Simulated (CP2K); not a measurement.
# PBE/def2-SVPD run of C3H6 (cyclopropane)

Aim: the energy change on altering one bond length of C3H6 (cyclopropane) at PBE/def2-SVPD, from 2 runs. 

Program for the calculation: CP2K 2026.2.

1 further run of the same task is left out (set aside as unsound or not needed).

## (1) The molecule

C3H6: 9 atoms, total charge 0, spin state singlet. SMILES: `C1CC1`. The shape is that of a PBE0-D4/def2-TZVP optimisation.

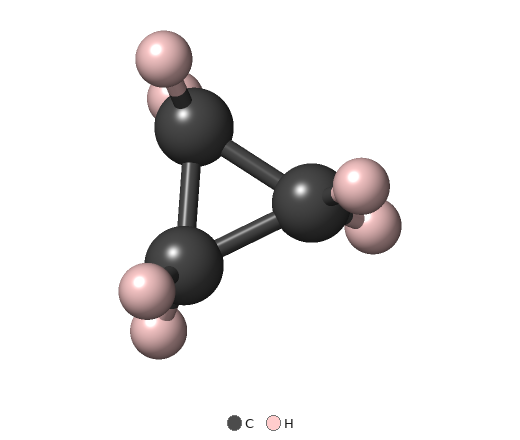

The structure, seen from a chosen angle (carbon dark grey, hydrogen pink).

## (2) The energy at PBE/def2-SVPD

The input, molecule.xyz:

```xyz
9

C     -0.517900     0.019300    -0.686000
C      0.732100     0.469600     0.003900
C     -0.184700    -0.504300     0.676400
H     -1.333400     0.726200    -0.773800
H     -0.419800    -0.654400    -1.528000
H      0.766100     1.482700     0.384900
H      1.679800     0.102000    -0.369100
H      0.140000    -1.533900     0.760300
H     -0.773700    -0.153400     1.514500
```

The input, gas.inp:

```
&GLOBAL
    PROJECT gas
    RUN_TYPE ENERGY
    PRINT_LEVEL MEDIUM
&END GLOBAL
&FORCE_EVAL
    METHOD Quickstep
    &DFT
        BASIS_SET_FILE_NAME ./def2_svpd.basis
        POTENTIAL_FILE_NAME POTENTIAL
        &QS
            METHOD GAPW
            EPS_DEFAULT 1.0E-10
        &END QS
        &MGRID
            CUTOFF 280
            REL_CUTOFF 50
            NGRIDS 4
        &END MGRID
        &POISSON
            PERIODIC NONE
            POISSON_SOLVER WAVELET
        &END POISSON
        &SCF
            SCF_GUESS ATOMIC
            EPS_SCF 1.0E-06
            MAX_SCF 40
            &OT
                MINIMIZER CG
                PRECONDITIONER FULL_ALL
            &END OT
            &OUTER_SCF
                EPS_SCF 1.0E-06
                MAX_SCF 8
            &END OUTER_SCF
        &END SCF
        &XC
            &XC_FUNCTIONAL
                &GGA_X_PBE
                &END GGA_X_PBE
                &GGA_C_PBE
                &END GGA_C_PBE
            &END XC_FUNCTIONAL
        &END XC
        &PRINT
            &MOMENTS
                PERIODIC F
                REFERENCE COM
                MAX_MOMENT 1
            &END MOMENTS
            &MO_CUBES
                NLUMO 3
                NHOMO -1
                WRITE_CUBE F
            &END MO_CUBES
            &LOWDIN ON
            &END LOWDIN
            &HIRSHFELD OFF
            &END HIRSHFELD
        &END PRINT
    &END DFT
    &SUBSYS
        &CELL
            ABC 14.6 14.6 14.6
            PERIODIC NONE
        &END CELL
        &TOPOLOGY
            COORD_FILE_NAME molecule.xyz
            COORD_FILE_FORMAT XYZ
            &CENTER_COORDINATES
            &END CENTER_COORDINATES
        &END TOPOLOGY
        &KIND C
            BASIS_SET def2-SVPD
            POTENTIAL ALL
            LEBEDEV_GRID 194
            RADIAL_GRID 100
        &END KIND
        &KIND H
            BASIS_SET def2-SVPD
            POTENTIAL ALL
            LEBEDEV_GRID 194
            RADIAL_GRID 100
        &END KIND
    &END SUBSYS
&END FORCE_EVAL
```

Started as:

```bash
$ OMP_NUM_THREADS=1 cp2k.psmp -i gas.inp > gas.out 2>&1
```

Standard output:

```text
CP2K| version string:                                       CP2K version 2026.2
 CP2K| Input file name                                                   gas.inp

 GLOBAL| Basis set file name                                   ./def2_svpd.basis
 GLOBAL| Potential file name                                           POTENTIAL
 GLOBAL| Coordinate file name                                       molecule.xyz
 GLOBAL| Method name                                                        CP2K
 GLOBAL| Project name                                                        gas
 GLOBAL| Run type                                                         ENERGY
 GLOBAL| FFT library                                                       FFTW3
 GLOBAL| Diagonalization library                                       ScaLAPACK
 GLOBAL| Global print level                                               MEDIUM
 GLOBAL| Total number of message passing processes                             1
 GLOBAL| Number of threads for this process                                    1
 GLOBAL| CPU model name                                                  UNKNOWN

 CELL| Volume [angstrom^3]:                                          3112.136000
 CELL| Vector a [angstrom]:      14.600     0.000     0.000   |a| =    14.600000
 CELL| Vector b [angstrom]:       0.000    14.600     0.000   |b| =    14.600000
 CELL| Vector c [angstrom]:       0.000     0.000    14.600   |c| =    14.600000
 CELL| Angle (b,c), alpha [degree]:                                    90.000000
 CELL| Angle (a,c), beta  [degree]:                                    90.000000
 CELL| Angle (a,b), gamma [degree]:                                    90.000000
 CELL| Numerically orthorhombic:                                             YES
 CELL| Periodicity                                                          NONE

 GENERATE|  Preliminary Number of Bonds generated:                             0
 GENERATE|  Achieved consistency in connectivity generation.

 DFT| Spin restricted Kohn-Sham (RKS) calculation                            RKS
 DFT| Multiplicity                                                             1
 DFT| Number of spin states                                                    1
 DFT| Charge                                                                   0
 DFT| Self-interaction correction (SIC)                                       NO
 DFT| Cutoffs: density                                              1.000000E-10
 DFT|          gradient                                             1.000000E-10
 DFT|          tau                                                  1.000000E-10
 DFT|          cutoff_smoothing_range                               0.000000E+00
 DFT| XC density smoothing                                                  NONE
 DFT| XC derivatives                                                          PW

 FUNCTIONAL| GGA_X_PBE:
 FUNCTIONAL| {scale=1.000, spin-unpolarized}
 FUNCTIONAL| GGA_C_PBE:
 FUNCTIONAL| {scale=1.000, spin-unpolarized}

 QS| Method:                                                                GAPW
 QS| Density plane wave grid type                        NON-SPHERICAL FULLSPACE
 QS| Number of grid levels:                                                    4
 QS| Density cutoff [a.u.]:                                                140.0
 QS| Multi grid cutoff [a.u.]: 1) grid level                               140.0
 QS|                           2) grid level                                46.7
 QS|                           3) grid level                                15.6
 QS|                           4) grid level                                 5.2
 QS| Grid level progression factor:                                          3.0
 QS| Relative density cutoff [a.u.]:                                        25.0
 QS| Interaction thresholds: eps_pgf_orb:                                1.0E-05
 QS|                         eps_filter_matrix:                          0.0E+00
 QS|                         eps_core_charge:                            1.0E-12
 QS|                         eps_rho_gspace:                             1.0E-10
 QS|                         eps_rho_rspace:                             1.0E-10
 QS|                         eps_gvg_rspace:                             1.0E-05
 QS|                         eps_ppl:                                    1.0E-02
 QS|                         eps_ppnl:                                   1.0E-07
 QS| GAPW|      One center basis from orbital basis primitives
 QS| GAPW|                   eps_fit:                                    1.0E-04
 QS| GAPW|                   eps_iso:                                    1.0E-12
 QS| GAPW|                   eps_svd:                                    1.0E-08
 QS| GAPW|                   eps_cpc:                                    1.0E-10
 QS| GAPW|   atom-r-grid: quadrature:                                     GC_LOG
 QS| GAPW|      atom-s-grid:  max l :                                          4
 QS| GAPW|      max_l_rho0 :                                                   2

 ATOMIC KIND INFORMATION

  1. Atomic kind: C                                     Number of atoms:       3

     Orbital Basis Set                                                 def2-SVPD

       Number of orbital shell sets:                                           8
[... 165 lines left out ...]
                  Iteration          Convergence                     Energy [au]
[... 7 lines left out ...]
 Energy components [Hartree]           Total Energy ::          -37.375677378093
                                        Band Energy ::          -21.197360170416
                                     Kinetic Energy ::           37.426810488058
                                   Potential Energy ::          -74.802487866151
[... 1 line left out ...]
                                        Core Energy ::          -50.309539016974
                                          XC Energy ::           -4.748835325224
                                     Coulomb Energy ::           17.682696964105
[... 20 lines left out ...]
                  Iteration          Convergence                     Energy [au]
[... 5 lines left out ...]
 Energy components [Hartree]           Total Energy ::           -0.443689868196
                                        Band Energy ::           -0.225449696555
                                     Kinetic Energy ::            0.430549218220
                                   Potential Energy ::           -0.874239086416
[... 1 line left out ...]
                                        Core Energy ::           -0.496535109215
                                          XC Energy ::           -0.237384317325
                                     Coulomb Energy ::            0.290229558343
[... 17 lines left out ...]
 SCF WAVEFUNCTION OPTIMIZATION

  ----------------------------------- OT ---------------------------------------
  Minimizer      : CG                  : conjugate gradient
  Preconditioner : FULL_ALL            : diagonalization, state selective
  Precond_solver : DEFAULT
  Line search    : 2PNT                : 2 energies, one gradient
  stepsize       :    0.15000000                  energy_gap     :    0.08000000
  eps_taylor     :   0.10000E-15                  max_taylor     :             4
  ----------------------------------- OT ---------------------------------------

  Step     Update method      Time    Convergence         Total energy    Change
  ------------------------------------------------------------------------------
     1 OT CG       0.15E+00    2.9     0.18639191      -112.2403084876 -1.12E+02
     - OT LS       0.20E+00    1.6                     -116.4821742035
     2 OT CG       0.20E+00    2.5     0.07893855      -116.7460760290 -4.51E+00
[... 33 lines of this table left out ...]
    19 OT CG       0.23E+00    2.4     0.00000086      -117.6467691258 -2.99E-10

  *** SCF run converged in    19 steps ***

  Electronic density on regular grids:        -18.9926102812        5.0073897188
  Core density on regular grids:               24.0000000000        0.0000000000
  Hard and soft densities (Lebedev):          -84.6656449820      -79.6582553608
  Total Rho_soft + Rho1_hard - Rho1_soft      -23.9999999023
  Total charge density (r-space):               0.0000000977
  Total Rho_soft + Rho0_soft (g-space):         0.0000000321

  Overlap energy of the core charge distribution:               0.00000670896607
  Self energy of the core charge distribution:                -95.80108361036999
  Core Hamiltonian energy:                                    -18.74828548306542
  Hartree energy:                                              38.93632095549776
  Exchange-correlation energy:                                 -8.22528084141637

  GAPW| Exc from hard and soft atomic rho1:                   -10.09776679219553
  GAPW| local Eh = 1 center integrals:                        -23.71068006321328

  Total energy:                                              -117.64676912579675

  outer SCF iter =    1 RMS gradient =   0.86E-06 energy =       -117.6467691258
  outer SCF loop converged in   1 iterations or   37 steps

 !-----------------------------------------------------------------------------!
                     Mulliken Population Analysis

 #  Atom  Element  Kind  Atomic population                           Net charge
       1     C        1          5.512433                              0.487567
       2     C        1          5.512661                              0.487339
       3     C        1          5.512609                              0.487391
[... 5 lines of this table left out ...]
       9     H        2          1.244085                             -0.244085
 # Total charge                             24.000000                  0.000000

 !-----------------------------------------------------------------------------!

 LOWDIN POPULATION ANALYSIS

 #  Atom  Element  Kind  Atomic population                           Net charge
       1     C        1          6.016103                             -0.016103
       2     C        1          6.016128                             -0.016128
       3     C        1          6.016116                             -0.016116
[... 5 lines of this table left out ...]
       9     H        2          0.991958                              0.008042
 # Total charge                             24.000000                  0.000000

 ELECTRIC/MAGNETIC MOMENTS
  Reference Point [Bohr]             13.48628251     13.83367716     13.80417499
  Charges
    Electronic=    -24.00000000    Core=    24.00000000    Total=     0.00000000
  Dipoles are based on the traditional operator.
  Dipole moment [Debye]
    X=  0.3961996E-04 Y= -0.3166123E-04 Z=  0.1949471E-05  Total=      0.0000508

  Eigenvalues of the occupied subspace spin            1
 ---------------------------------------------
      -9.89605336     -9.89592863     -9.89592347     -0.77656728
      -0.53043672     -0.53042876     -0.44576746     -0.42111184
      -0.31751469     -0.31750495     -0.26151129     -0.26149896
 Fermi Energy [eV] :   -7.115749

  Using OT eigensolver for additional unoccupied orbitals spin            1
  Lowest Eigenvalues of the unoccupied subspace spin            1
 -----------------------------------------------------
 WARNING : did not converge in ot_eigensolver
 number of iterations          299  exceeded maximum
 current gradient / target gradient   5.6510373805063153E-004  /    1.0000000000000001E-005
       0.01594771      0.04256618      0.04441470

 HOMO - LUMO gap [eV] :    7.549708

 ENERGY| Total FORCE_EVAL ( QS ) energy [hartree]           -117.646769125796752

 MEMORY| Estimated peak process memory [MiB]                                1194

 -------------------------------------------------------------------------------
 ----                             MULTIGRID INFO                            ----
 -------------------------------------------------------------------------------
 count for grid        1:           1818          cutoff [a.u.]          140.00
 count for grid        2:            802          cutoff [a.u.]           46.67
 count for grid        3:            734          cutoff [a.u.]           15.56
 count for grid        4:            126          cutoff [a.u.]            5.19
 total gridlevel count  :           3480

 -------------------------------------------------------------------------------
 -                                                                             -
 -                                T I M I N G                                  -
 -                                                                             -
 -------------------------------------------------------------------------------
 SUBROUTINE                       CALLS  ASD         SELF TIME        TOTAL TIME
                                MAXIMUM       AVERAGE  MAXIMUM  AVERAGE  MAXIMUM
 CP2K                                 1  1.0    0.106    0.106   75.962   75.962
 qs_energies                          1  2.0    0.000    0.000   75.140   75.140
 scf_env_do_scf                       1  3.0    0.000    0.000   73.829   73.829
 scf_env_do_scf_inner_loop           37  4.0    0.002    0.002   70.916   70.916
 qs_ks_update_qs_env                 38  5.0    0.000    0.000   63.931   63.931
 rebuild_ks_matrix                   37  6.0    0.000    0.000   63.929   63.929
 qs_ks_build_kohn_sham_matrix        37  7.0    0.004    0.004   63.929   63.929
 fft_wrap_pw1pw2                    583  9.9    0.009    0.009   39.091   39.091
 fft_wrap_pw1pw2_140                412 11.3    5.073    5.073   37.894   37.894
 qs_vxc_create                       37  8.0    0.001    0.001   25.896   25.896
 pw_poisson_solve                    37  8.0    1.439    1.439   22.656   22.656
 fft3d_s                            584 11.9   19.430   19.430   19.437   19.437
 xc_vxc_pw_create                    19  9.0    0.299    0.299   18.114   18.114
 xc_rho_set_and_dset_create          37 10.0    0.295    0.295   16.984   16.984
 xc_pw_derive                       168 11.0    0.001    0.001   16.189   16.189
 -------------------------------------------------------------------------------

 -------------------------------------------------------------------------------
```

Wall time 76 s (1 thread of Arm Neoverse V2, shared host); peak memory 1.3 GiB.

(Continued in part 2 of 2.)
